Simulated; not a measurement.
# SiC/AlN/ZrN: a contact from a semiconductor to a metal, part 2 of 6

Aim: where the metal's Fermi level sits in the semiconductor's gap in SiC/AlN/ZrN, and what the stack passes. The semiconductor is SiC zinc blende(111), undoped, with its far face capped by hydrogen, and the metal is ZrN rock salt(111), with AlN wurtzite(0001) between them (whole bilayers). After relaxation the nearest pair at the metal is Zr–Al at 3.04 Å, at a slant. The common net has a side of 3.114 Å, which strains the semiconductor by +0.5 %, the layer between by -0.5 % and the metal by -4.3 %, against typed lattice constants near PBE's. The first steps treat the bulk crystals alone.

PBE DFT, plane waves, PAW files (the session's first sound run).

So far: Set-up; Layer spacing of the electrode, electrode SiC zinc blende(111).

## (3) Layer spacing of the electrode, electrode ZrN rock salt(111)

System of this step: ZrN. It takes space group R-3m (No. 166, trigonal). The conventional cell has a = 3.114 Å, b = 3.114 Å, c = 8.205 Å, α = 90.00°, β = 90.00°, γ = 120.00°. Zr has 6 N at 2.26 Å nearest. N has 6 Zr at 2.26 Å nearest. Farther neighbours and most contacts between anions are not listed.

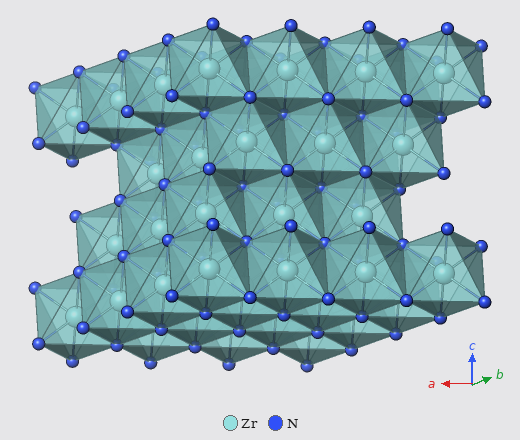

The cell of this step (zirconium light teal, nitrogen blue). 3×3×1 cells are drawn. Some periodic images of atoms are drawn too.

The electrode is held to the junction's net and relaxed along the normal; its spacing is used for the ideal lead layers.

File input.yaml:

```yaml
crystal:
  lattice:
    - [3.114, 0.0, 0.0]
    - [-1.557, 2.6968031074, 0.0]
    - [0.0, 0.0, 8.2052395739]
  atoms:
    - { symbol: Zr, position: [0.0, 0.0, 0.0] }
    - { symbol: "N", position: [0.3333333333, 0.6666666667, 0.1666666667] }
    - { symbol: Zr, position: [0.6666666667, 0.3333333333, 0.3333333333] }
    - { symbol: "N", position: [0.0, 0.0, 0.5] }
    - { symbol: Zr, position: [0.3333333333, 0.6666666667, 0.6666666667] }
    - { symbol: "N", position: [0.6666666667, 0.3333333333, 0.8333333333] }
kpoints:
  mp_grid: { grid: [12, 12, 4] }
scf:
  occupations: { method: fermi_dirac, width: 0.1 }
  max_iter: 150
hamiltonian:
  xc: pbe
relax:
  f_tol: 0.01
  max_steps: 40
  cell: { fix: [a, b, angles] }
```

On the command line:

```sh
$ dft run input.yaml --threads 4 --pin off --max-ram 16384MiB --backend cpu --events-out ev --progress --plain --runs-dir out
```

Numbers of over 12 decimals in the logs are rounded to 6 here.

The log of the run:

```text
[...]
Crystal: 6 atoms, lattice volume = 68.906 Å³
Basis set: ecut = 420 eV, 1359 PW (Γ), exchange–correlation on 48×48×120 points (8 copies of the dense FFT grid, shifted against one another)
Bands: 32, of which v1, the nominal top of the filled ones, is band 26 counted from 1 (25 counted from 0)
Symmetry: 36 space group operations
[...]
k-points: 69 of 576
[...]
SCF iter   1: F=—  HF=-13713.591264 eV  |F-HF|=—  |Δ(HF+E_count)|=         —  Δρ=1.99e-3  dr2=2.49e-3  ethr=1.77e-3  ⟨swp⟩=4.7  Hψ=8562  notcnv=0
[...]
SCF iter   6: F=-13713.589092 eV  HF=-13713.589092 eV  |F-HF|=6.68e-10  |Δ(HF+E_count)|=   4.36e-9  Δρ=3.24e-6  dr2=4.13e-9  ethr=1.96e-10  ⟨swp⟩=4.0  Hψ=6921  notcnv=0
SCF 1 converged in 6 iterations: F = -13713.589092 eV  dr2 = 4.13e-9
[...]
relax step   1: F+E_penalty+E_count = -13713.58909242 eV  Δ(F+E_penalty+E_count) = +0.000e0 eV  max|allowed force component| = 3.778e-27 eV/Å  Δτ_max = 0.0000 Å  P = +15.220 GPa  Ω = 68.906 Å³  fix = [a, b, alpha, beta, gamma]  reactions: a +21.858, b +21.858 GPa  (6 SCF iters, dr2 threshold 1.00e-7 eV, accepted)
Crystal: 6 atoms, lattice volume = 69.394 Å³
[...]
SCF iter   4: F=-13713.588496 eV  HF=-13713.588496 eV  |F-HF|=2.36e-8  |Δ(HF+E_count)|=   9.69e-6  Δρ=3.00e-5  dr2=4.67e-7  ethr=1.18e-9  ⟨swp⟩=3.0  Hψ=9394  notcnv=0
SCF 2 converged in 4 iterations: F = -13713.588496 eV  dr2 = 4.67e-7
relax step   2: F+E_penalty+E_count = -13713.58849563 eV  Δ(F+E_penalty+E_count) = +5.968e-4 eV  max|allowed force component| = 1.504e-26 eV/Å  Δτ_max = 0.0000 Å  P = +13.033 GPa  Ω = 69.394 Å³  energy of the carried Pulay correction = -1.132e-3 eV  fix = [a, b, alpha, beta, gamma]  reactions: a +20.339, b +20.339 GPa  (4 SCF iters, dr2 threshold 6.00e-7 eV, accepted)
Crystal: 6 atoms, lattice volume = 69.176 Å³
[...]
SCF iter   4: F=-13713.590088 eV  HF=-13713.590088 eV  |F-HF|=1.16e-8  |Δ(HF+E_count)|=   1.55e-6  Δρ=1.25e-5  dr2=8.96e-8  ethr=1.18e-9  ⟨swp⟩=2.7  Hψ=8553  notcnv=0
SCF 3 converged in 4 iterations: F = -13713.590088 eV  dr2 = 8.96e-8
relax step   3: F+E_penalty+E_count = -13713.59008780 eV  Δ(F+E_penalty+E_count) = -1.592e-3 eV  max|allowed force component| = 5.360e-26 eV/Å  Δτ_max = 0.0000 Å  P = +14.002 GPa  Ω = 69.176 Å³  energy of the carried Pulay correction = -6.260e-4 eV  fix = [a, b, alpha, beta, gamma]  reactions: a +21.010, b +21.010 GPa  (4 SCF iters, dr2 threshold 6.00e-7 eV, accepted)
[...]
SCF iter   5: F=-13713.590800 eV  HF=-13713.590800 eV  |F-HF|=3.64e-12  |Δ(HF+E_count)|=  5.80e-10  Δρ=1.17e-7  dr2=2.44e-12  ethr=1.00e-12  ⟨swp⟩=3.0  Hψ=9564  notcnv=0
SCF 4 converged in 5 iterations: F = -13713.590800 eV  dr2 = 2.44e-12
relax step   4: F+E_penalty+E_count = -13713.59080014 eV  Δ(F+E_penalty+E_count) = -7.123e-4 eV  max|allowed force component| = 1.053e-28 eV/Å  Δτ_max = 0.0000 Å  P = +14.016 GPa  Ω = 69.176 Å³  fix = [a, b, alpha, beta, gamma]  reactions: a +21.017, b +21.017 GPa  stress off target by 1.40e-2 GPa on what of the cell is left free  SCF on the basis re-selected at this cell (its energy is not comparable with the rows above)  (5 SCF iters)
[...]
SCF converged after 5 iterations
Free energy (F): -13713.590800 eV
[...]
Internal energy: -13713.532860 eV  (E = F + TS)
E sigma→0 (E₀):  -13713.561830 eV
Entropy (-TS):   -0.057940 eV (-9.657 meV/atom)
Fermi energy:    18.461089 eV
[...]
--- Stress (GPa, compression-positive) ---
       21.016793       0.000000       0.000000
        0.000000      21.016793      -0.000000
        0.000000      -0.000000       0.013968
  P = ⅓ Tr σ = 14.0159 GPa (140.159 kbar)
--- Relaxed structure (3 steps of the walk, 3 accepted, 1 SCFs on fresh bases) ---
[...]
cell:  # Å, volume = 69.1755 Å³
    - [3.114000, 0, 0]
    - [-1.557000, 2.696803, 0]
    - [0, 0, 8.237293]
  atoms:
    - { symbol: Zr, position: [0, 0, 0] }
    - { symbol: N, position: [0.333333, 0.666667, 0.166667] }
    - { symbol: Zr, position: [0.666667, 0.333333, 0.333333] }
    - { symbol: N, position: [0, 0, 0.5] }
    - { symbol: Zr, position: [0.333333, 0.666667, 0.666667] }
    - { symbol: N, position: [0.666667, 0.333333, 0.833333] }
```

The job ended after 6.1 s (4 threads of Arm Neoverse V2, shared host; peak memory 0.46 GiB; 22 s of CPU time).

This run has no spin polarisation although its electron count is odd.

Step by step:

```
step  energy less that of the first step (eV)  largest force component (eV/Å)  pressure (GPa)  volume (Å³)
   1                                   0.0000                          0.0000           15.22        68.91
   2                                   0.0006                          0.0000           13.03        69.39
   3                                  -0.0010                          0.0000           14.00        69.18
  4*                                  -0.0017                          0.0000           14.02        69.18
```

Relaxation steps marked * repeat the geometry before them on a plane-wave basis chosen anew for their cell, so energy and pressure can jump there.

Forces are held to the 36 operations that the run works with; a distortion that breaks them can't arise in this run.

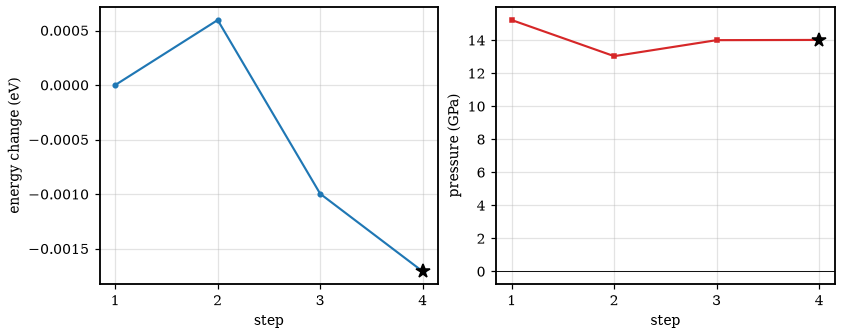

Energy and pressure along the relaxation. Stars mark steps on a basis chosen anew.

```
conventional cell, symmetrised  before  after  change
                         a (Å)   3.114  3.114  +0.0 %
                         b (Å)   3.114  3.114  +0.0 %
                         c (Å)   8.205  8.237  +0.4 %
              volume (Å³/atom)   11.48  11.53  +0.4 %
```

The relaxed structure:

```xyz
6
Lattice="3.1140 0.0000 0.0000 -1.5570 2.6968 0.0000 0.0000 0.0000 8.2373" Properties=species:S:1:pos:R:3 pbc="T T T"
Zr    0.0000    0.0000    0.0000
N     0.0000    1.7979    1.3729
Zr    1.5570    0.8989    2.7458
N     0.0000    0.0000    4.1186
Zr    0.0000    1.7979    5.4915
N     1.5570    0.8989    6.8644
```

This step gave:

- free energy: -13713.5908 eV
- Fermi energy: 18.46 eV
- pressure: 14.02 GPa

[end of part 2 of 6]

[Logs are printed without paths, hosts, clocks, repeated set-up lines and the standing remarks that a program may print on its own settings, such as how far it seeks lower states.]

[Hosts, paths, dates, database ids (printed as entryN), source tags and the programs' standing remarks are cut or masked in the printed files.]
